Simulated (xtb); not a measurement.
**Geometry relaxation, with input and output: C2H3IOSi (part 1 of 4)**

The run: geometry relaxation of C2H3IOSi. Method and program: GFN2-xTB (xtb 6.7.1).

The geometry: force field.

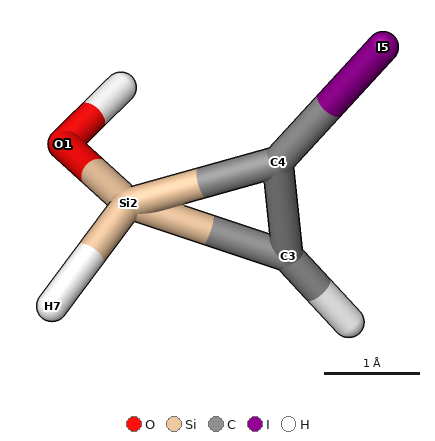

*The structure as given in the input (stick view, seen at a tilt; atoms are numbered from 1 in the order of the input).*

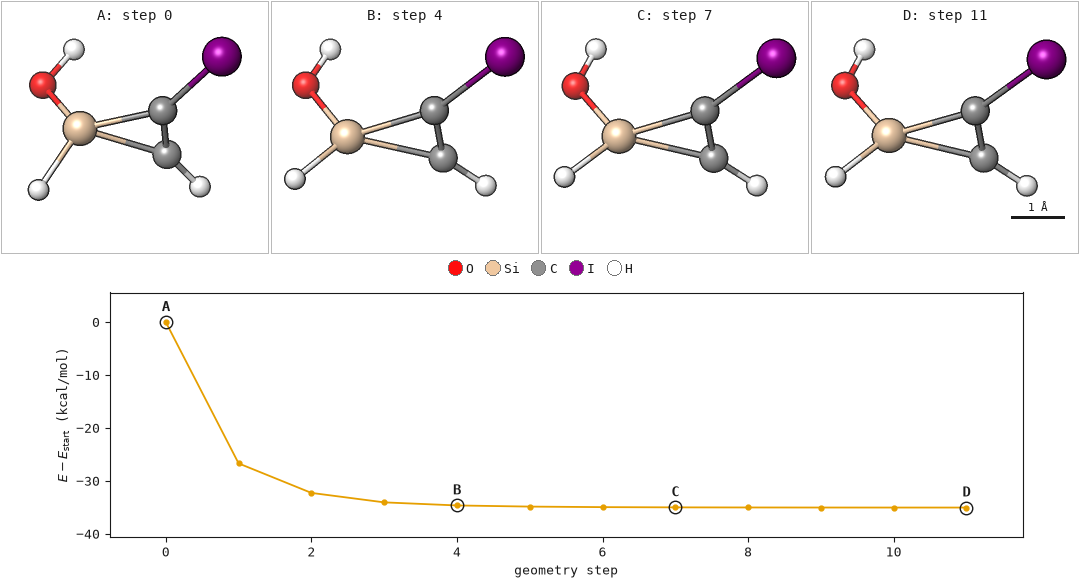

*Frames of the relaxation (ball-and-stick view, seen at a tilt) above the curves, on which the letters mark them (steps are counted from 0).*

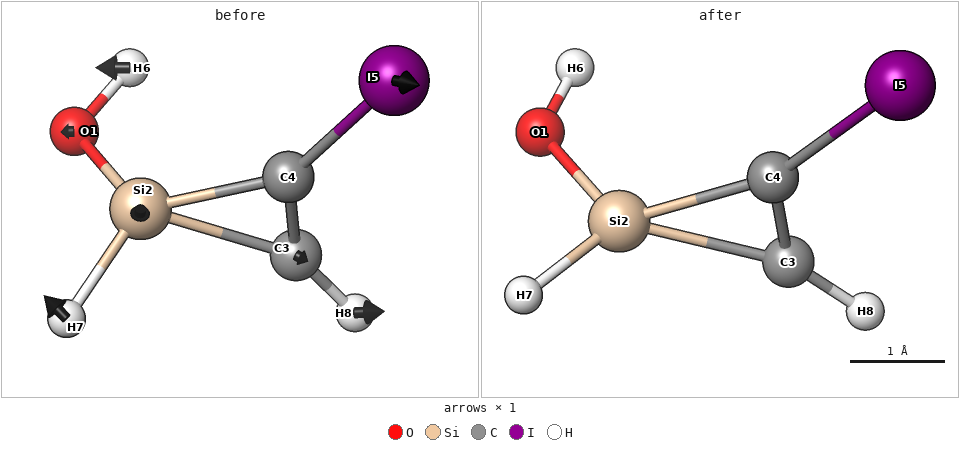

*Before (left) and after (right) the relaxation, at one scale (ball-and-stick view, seen at a tilt). The black arrows give the displacements, at true length.*

After 11 geometry steps the energy has fallen by 35.0 kcal/mol. The atom that moves furthest after the best rigid fit is H6 (0.38 Å). By element the largest moves are H 0.38 Å, I 0.33 Å, Si 0.23 Å, C 0.16 Å, O 0.15 Å. Among the contacts that change: C4–I5 1.898 → 2.134 Å, Si2–C4 1.723 → 1.869 Å, Si2–C3 1.793 → 1.878 Å, O1–H6 1.026 → 0.954 Å. Among the angles that change: C3–Si2–H7 110.8° → 127.8°, O1–Si2–C3 111.9° → 124.8°, O1–Si2–H7 114.5° → 102.6°. (Atoms are counted from 1 in the order of the input.)

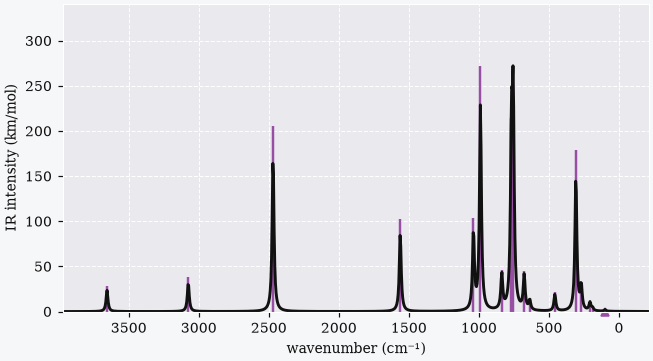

*Harmonic infrared spectrum, unscaled: sticks (degenerate modes added up, dark ones marked on the axis) with a Lorentzian envelope of 16 cm⁻¹ full width, scaled to the tallest stick.*

18 modes from 99 to 3655 cm⁻¹, none imaginary. The strongest line is at 989 cm⁻¹ (272 km/mol).

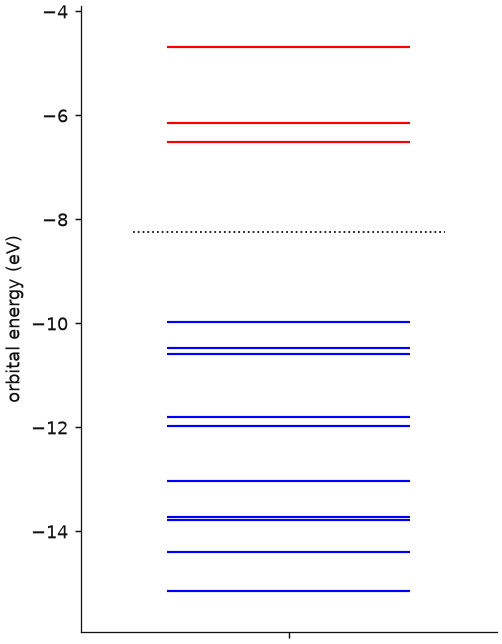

*Orbital energies near the frontier; the dotted line parts filled from empty levels, and levels within 0.02 eV of each other stand side by side.*

Highest filled −9.97 eV, lowest empty −6.51 eV, 3.46 eV apart.

These pictures come from the run below.

The input (mol.xyz):
```
8
C2H3IOSi
O     -0.52210000     0.86810000     1.65470000
Si     0.54410000     0.28640000     0.60690000
C     -0.16050000    -1.00580000    -0.41790000
C      0.22290000     0.08830000    -1.07400000
I      0.11200000     0.84610000    -2.81050000
H     -1.47230000     1.00390000     1.29170000
H      1.84160000    -0.16660000     1.22380000
H     -0.47350000    -1.97740000    -0.53050000
```

Command:
```bash
xtb mol.xyz --ohess -c 0 --uhf 0 --json --gfn 2 | tee xtb.out
```

Output:
```
* xtb version 6.7.1
   ID    Z sym.   atoms
    1    8 O      1
    2   14 Si     2
    3    6 C      3, 4
    4   53 I      5
    5    1 H      6-8

           -------------------------------------------------
          |                Calculation Setup                |
           -------------------------------------------------

          program call               : xtb mol.xyz --ohess -c 0 --uhf 0 --json --gfn 2
          coordinate file            : mol.xyz
          omp threads                :                     1

           -------------------------------------------------
          |                 G F N 2 - x T B                 |
           -------------------------------------------------

      * Hamiltonian:
        H0-scaling (s, p, d)           1.850000    2.230000    2.230000
        zeta-weighting                 0.500000
      * Dispersion:
        s8                             2.700000
        a1                             0.520000
        a2                             5.000000
        s9                             5.000000
      * Repulsion:
        kExp                           1.500000    1.000000
        rExp                           1.000000
      * Coulomb:
        alpha                          2.000000
        third order                    shell-resolved
        anisotropic                    true
        a3                             3.000000
        a5                             4.000000
        cn-shift                       1.200000
        cn-exp                         4.000000
        max-rad                        5.000000

          ...................................................
          :                      SETUP                      :
          :.................................................:
          :  # basis functions                  35          :
          :  # atomic orbitals                  33          :
          :  # shells                           15          :
          :  # electrons                        28          :
          :  max. iterations                   250          :
          :  Hamiltonian                  GFN2-xTB          :
          :  restarted?                      false          :
          :  GBSA solvation                  false          :
          :  PC potential                    false          :
          :  electronic temp.          300.0000000     K    :
          :  accuracy                    1.0000000          :
          :  -> integral cutoff          0.2500000E+02      :
          :  -> integral neglect         0.1000000E-07      :
          :  -> SCF convergence          0.1000000E-05 Eh   :
          :  -> wf. convergence          0.1000000E-03 e    :
          :  Broyden damping             0.4000000          :
          :  net charge                          0          :
          :  unpaired electrons                  0          :
          ...................................................

 iter      E             dE          RMSdq      gap      omega  full diag
   1    -15.4507639 -0.154508E+02  0.875E+00    3.17       0.0  T
   2    -15.4834585 -0.326946E-01  0.586E+00    3.29       1.0  T
   3    -15.4521887  0.312698E-01  0.353E+00    3.15       1.0  T
   4    -15.5083637 -0.561750E-01  0.142E+00    3.25       1.0  T
   5    -15.5097673 -0.140357E-02  0.943E-01    3.29       1.0  T
   6    -15.5093114  0.455879E-03  0.459E-01    3.24       1.0  T
   7    -15.5100357 -0.724316E-03  0.167E-01    3.28       1.0  T
   8    -15.5100427 -0.701967E-05  0.120E-01    3.28       1.0  T
   9    -15.5100493 -0.654721E-05  0.592E-02    3.28       1.0  T
  10    -15.5100477  0.159299E-05  0.348E-02    3.28       1.0  T
  11    -15.5100506 -0.294266E-05  0.676E-03    3.28       5.2  T
  12    -15.5100507 -0.256160E-07  0.242E-03    3.28      14.6  T
  13    -15.5100507 -0.470190E-08  0.109E-03    3.28      32.5  T
  14    -15.5100507 -0.115747E-08  0.462E-04    3.28      76.5  T
  15    -15.5100507 -0.534092E-09  0.133E-04    3.28     265.8  T

   *** convergence criteria satisfied after 15 iterations ***

         #    Occupation            Energy/Eh            Energy/eV
      -------------------------------------------------------------
         1        2.0000           -0.7885152             -21.4566
       ...           ...                  ...                  ...
         8        2.0000           -0.4966632             -13.5149
         9        2.0000           -0.4884706             -13.2920
        10        2.0000           -0.4589655             -12.4891
        11        2.0000           -0.4472214             -12.1695
        12        2.0000           -0.3963963             -10.7865
        13        2.0000           -0.3904746             -10.6254
        14        2.0000           -0.3578261              -9.7369 (HOMO)
        15                         -0.2372416              -6.4557 (LUMO)
        16                         -0.2109669              -5.7407
        17                         -0.1749048              -4.7594
        18                         -0.1270518              -3.4573
        19                         -0.0972261              -2.6457
       ...                                ...                  ...
        33                          0.8975691              24.4241
      -------------------------------------------------------------
                  HL-Gap            0.1205845 Eh            3.2813 eV
             Fermi-level           -0.2975338 Eh           -8.0963 eV

 SCC (total)                   0 d,  0 h,  0 min,  0.007 sec
 SCC setup                      ...        0 min,  0.000 sec (  1.144%)
 Dispersion                     ...        0 min,  0.000 sec (  0.519%)
 classical contributions        ...        0 min,  0.000 sec (  0.192%)
 integral evaluation            ...        0 min,  0.001 sec ( 13.118%)
 iterations                     ...        0 min,  0.003 sec ( 51.788%)
 molecular gradient             ...        0 min,  0.002 sec ( 31.995%)
 printout                       ...        0 min,  0.000 sec (  1.116%)

         :::::::::::::::::::::::::::::::::::::::::::::::::::::
         ::                     SUMMARY                     ::
         :::::::::::::::::::::::::::::::::::::::::::::::::::::
         :: total energy             -15.301470219756 Eh    ::
         :: gradient norm              0.204982631922 Eh/a0 ::
         :: HOMO-LUMO gap              3.281270740160 eV    ::
         ::.................................................::
         :: SCC energy               -15.510045926090 Eh    ::
         :: -> isotropic ES            0.038192425896 Eh    ::
         :: -> anisotropic ES          0.002005021603 Eh    ::
         :: -> anisotropic XC          0.001415637595 Eh    ::
         :: -> dispersion             -0.006131245951 Eh    ::
         :: repulsion energy           0.208575706334 Eh    ::
         :: add. restraining           0.000000000000 Eh    ::
         :: total charge              -0.000000000000 e     ::
         :::::::::::::::::::::::::::::::::::::::::::::::::::::

      -----------------------------------------------------------
     |                   =====================                   |
     |                        A N C O P T                        |
     |                   =====================                   |
     |               Approximate Normal Coordinate               |
     |                Rational Function Optimizer                |
      -----------------------------------------------------------
      -----------------------------------------------------------
     |                   =====================                   |
     |                        A N C O P T                        |
     |                   =====================                   |
     |               Approximate Normal Coordinate               |
     |                Rational Function Optimizer                |
      -----------------------------------------------------------

          ...................................................
          :                      SETUP                      :
          :.................................................:
          :   optimization level            normal          :
          :   max. optcycles                   200          :
          :   ANC micro-cycles                  20          :
          :   degrees of freedom                18          :
          :.................................................:
          :   RF solver                   davidson          :
          :   write xtbopt.log                true          :
          :   linear?                        false          :
          :   energy convergence         0.5000000E-05 Eh   :
          :   grad. convergence          0.1000000E-02 Eh/α :
          :   maxmium RF displ.          1.0000000          :
          :   Hlow (freq-cutoff)         0.1000000E-01      :
          :   Hmax (freq-cutoff)         5.0000000          :
          :   S6 in model hess.         20.0000000          :
          ...................................................

generating ANC from exact Hessian ...
Using Lindh-Hessian (1995)
 Shifting diagonal of input Hessian by    4.6672169344165026E-003
 Lowest  eigenvalues of input Hessian
    0.000000    0.000000    0.000000    0.000000    0.000000    0.000000
    0.010000    0.017916    0.021873    0.039554    0.058009    0.076026
    0.085046    0.178361    0.199607    0.265934    0.374999    0.482228
 Highest eigenvalues
    0.514154    0.921151    1.237482    1.349637    1.838773    2.180083

........................................................................
.............................. CYCLE    1 ..............................
........................................................................

 iter      E             dE          RMSdq      gap      omega  full diag
   1    -15.5100507 -0.155101E+02  0.508E-05    3.28       0.0  T
   2    -15.5100507 -0.306777E-11  0.283E-05    3.28    1247.4  T
   3    -15.5100507 -0.289546E-11  0.184E-05    3.28    1920.8  T
     SCC iter.                  ...        0 min,  0.001 sec
     gradient                   ...        0 min,  0.002 sec
 * total energy  :   -15.3014702 Eh     change       -0.3513634E-10 Eh
   gradient norm :     0.2049825 Eh/α   predicted     0.0000000E+00 (-100.00%)
   displ. norm   :     0.4527179 α      lambda       -0.7536008E-01
   maximum displ.:     0.3155913 α      in ANC's #10, #4, #11, ...

........................................................................
.............................. CYCLE    2 ..............................
........................................................................

 iter      E             dE          RMSdq      gap      omega  full diag
   1    -15.4958570 -0.154959E+02  0.257E+00    3.40       0.0  T
   2    -15.4955098  0.347267E-03  0.210E+00    3.42       1.0  T
   3    -15.4976479 -0.213818E-02  0.121E+00    3.39       1.0  T
   4    -15.4997350 -0.208708E-02  0.887E-01    3.42       1.0  T
   5    -15.5014045 -0.166946E-02  0.210E-01    3.41       1.0  T
   6    -15.5014382 -0.336991E-04  0.120E-01    3.40       1.0  T
   7    -15.5014738 -0.356324E-04  0.746E-02    3.40       1.0  T
   8    -15.5014768 -0.299555E-05  0.413E-02    3.40       1.0  T
   9    -15.5014784 -0.159398E-05  0.184E-02    3.40       1.9  T
  10    -15.5014786 -0.199063E-06  0.255E-03    3.40      13.8  T
  11    -15.5014786 -0.388646E-08  0.135E-03    3.40      26.1  T
  12    -15.5014786 -0.420885E-09  0.451E-04    3.40      78.4  T
  13    -15.5014786 -0.447073E-10  0.131E-04    3.40     270.2  T
     SCC iter.                  ...        0 min,  0.002 sec
     gradient                   ...        0 min,  0.002 sec
 * total energy  :   -15.3439803 Eh     change       -0.4251007E-01 Eh
   gradient norm :     0.0625248 Eh/α   predicted    -0.4540270E-01 (   6.80%)
   displ. norm   :     0.4194377 α      lambda       -0.1293396E-01
   maximum displ.:     0.3088500 α      in ANC's #4, #3, #5, ...

........................................................................
.............................. CYCLE    3 ..............................
........................................................................
```

The xtb run behind this (8 atoms in its input) needed 0.29 s on one thread of Intel Xeon Platinum 8488C (Sapphire Rapids). The host was shared with other jobs.
